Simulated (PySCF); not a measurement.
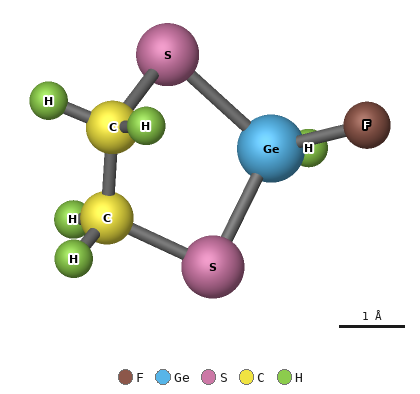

Figure 1. The input geometry (ball-and-stick view, seen at a tilt). Sticks mark near contacts. Bond lengths as drawn: C–C 1.51 Å, C–H 1.09 Å, C–S 1.84 Å, F–Ge 1.78 Å, Ge–H 1.53 Å and Ge–S 2.23 Å.

C2H5FGeS2: NMR shielding calculation

- system: C2H5FGeS2
- method: GIAO PBE0/pcSseg-1 NMR shielding, non-relativistic, gas phase (PySCF 2.14.0)

The geometry comes from this level: GFN2-xTB. Figures and captions count atoms from 1; the log counts them from 0 in places.

The program's output:
```
coarse grid: 48072 points
cycle   1  E = -3051.4123624239  dE = -7.221e-02  |g| = 1.093e+00  |ddm| = 3.286e+00
cycle   2  E = -3051.1767080291  dE =  2.357e-01  |g| = 1.630e+00  |ddm| = 1.712e+00
cycle   3  E = -3051.5314832397  dE = -3.548e-01  |g| = 2.536e-01  |ddm| = 1.205e+00
cycle   4  E = -3051.5407034774  dE = -9.220e-03  |g| = 7.667e-02  |ddm| = 1.992e-01
cycle   5  E = -3051.5413956221  dE = -6.921e-04  |g| = 1.318e-02  |ddm| = 6.561e-02
cycle   6  E = -3051.5414455323  dE = -4.991e-05  |g| = 3.572e-03  |ddm| = 2.254e-02
cycle   7  E = -3051.5414491988  dE = -3.666e-06  |g| = 6.720e-04  |ddm| = 4.898e-03
final grid: 97416 points
cycle   8  E = -3051.5414163499  dE =  1.945e-08  |g| = 9.015e-04  |ddm| = 1.571e-03
cycle   9  E = -3051.5414161104  dE =  2.395e-07  |g| = 1.377e-03  |ddm| = 1.853e-03
cycle  10  E = -3051.5414165409  dE = -4.305e-07  |g| = 8.538e-05  |ddm| = 1.166e-03
cycle  11  E = -3051.5414165421  dE = -1.227e-09  |g| = 2.021e-05  |ddm| = 8.227e-05
cycle  12  E = -3051.5414165422  dE = -9.368e-11  |g| = 3.486e-06  |ddm| = 2.280e-05
```

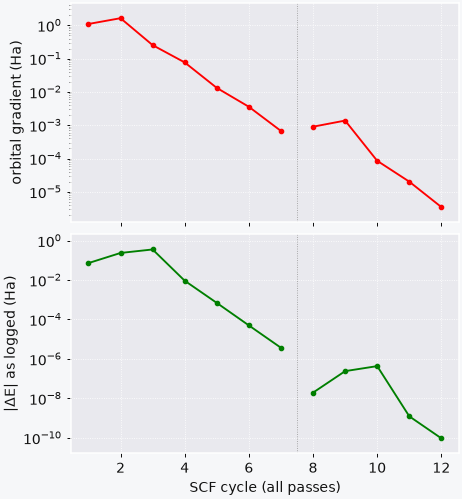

Figure 2. Convergence of the self-consistent field: orbital gradient and size of the energy change against the SCF cycle. The dotted line marks the change from a coarse to the final integration grid. The first 7 cycles use a coarse grid, the final grid takes over at cycle 8, and the field converges after 12 cycles in all.

```
converged SCF energy = -3051.5414165422

GIAO shielding tensors (ppm)
atom      isotropic    diamagn.    paramagn.     s11        s22        s33       span
  0 F      311.254     475.506    -164.252    265.892    316.815    351.053     85.161
  1 Ge    1151.050    2755.211   -1604.161   1069.902   1163.398   1219.850    149.948
  2 S      554.352    1056.355    -502.003    453.843    520.651    688.562    234.719
  3 C      143.109     249.967    -106.859    107.814    152.677    168.835     61.021
  4 C      145.630     249.742    -104.111    114.718    154.050    168.123     53.405
  5 S      543.129    1056.266    -513.136    459.911    511.647    657.830    197.919
  6 H       24.477      26.431      -1.954     17.020     19.152     37.260     20.240
  7 H       29.096      30.110      -1.014     23.144     26.696     37.448     14.304
  8 H       28.428      29.479      -1.051     21.405     26.524     37.354     15.949
  9 H       28.519      29.223      -0.704     21.650     26.596     37.310     15.659
 10 H       28.817      30.023      -1.207     23.234     26.228     36.988     13.754
```

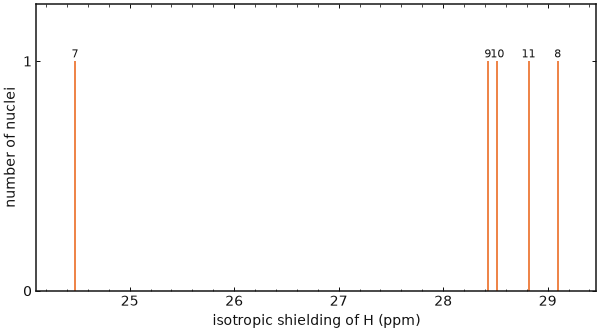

Figure 3. Isotropic shieldings of the hydrogen nuclei in this fixed geometry, labelled by atom number; shielding grows to the right, so chemical shift grows to the left. The least shielded is H7 (24.5 ppm), the most shielded H8 (29.1 ppm).

This output came from the following input.

Input:
```
{"job": {"kind": "nmr", "xc": "PBE0", "basis": "pcSseg-1"}, "charge": 0, "multiplicity": 1}
F      2.641133    -0.591290     1.687963
Ge     1.529978     0.565299     0.911686
S      1.126139    -0.111240    -1.171144
C     -0.699970    -0.003485    -0.980977
C     -1.170575    -0.533960     0.355921
S     -0.524117     0.455360     1.764506
H      2.330982     1.835225     1.178858
H     -1.002246     1.033902    -1.123982
H     -1.105882    -0.611963    -1.788558
H     -2.255474    -0.464062     0.427700
H     -0.864542    -1.571114     0.496993
```

The first line tells a small driver script what to run in PySCF; the rest is the geometry in Å.

Command:
```bash
OMP_NUM_THREADS=1 python <driver script> task.json out
```

Key numbers:

| quantity | value |
| --- | --- |
| outcome | converged |
| total energy | −3051.541417 hartree |
| HOMO | −7.45 eV |
| LUMO | −0.78 eV |
| dipole moment | 3.40 D |
| isotropic shielding, F | 311.3 ppm |
| isotropic shielding, Ge | 1151.1 ppm |
| isotropic shielding, S | 543.1 to 554.4 ppm |
| isotropic shielding, C | 143.1 to 145.6 ppm |
| isotropic shielding, H | 24.5 to 29.1 ppm |
| hardware | 1 CPU thread, shared host |
| wall time | 33 s |
| peak memory | 0.73 GiB |

Spin–orbit coupling is left out, which matters for the heavy atoms.

Hardware used: one thread of Arm Neoverse N1. The machine was shared with other jobs.
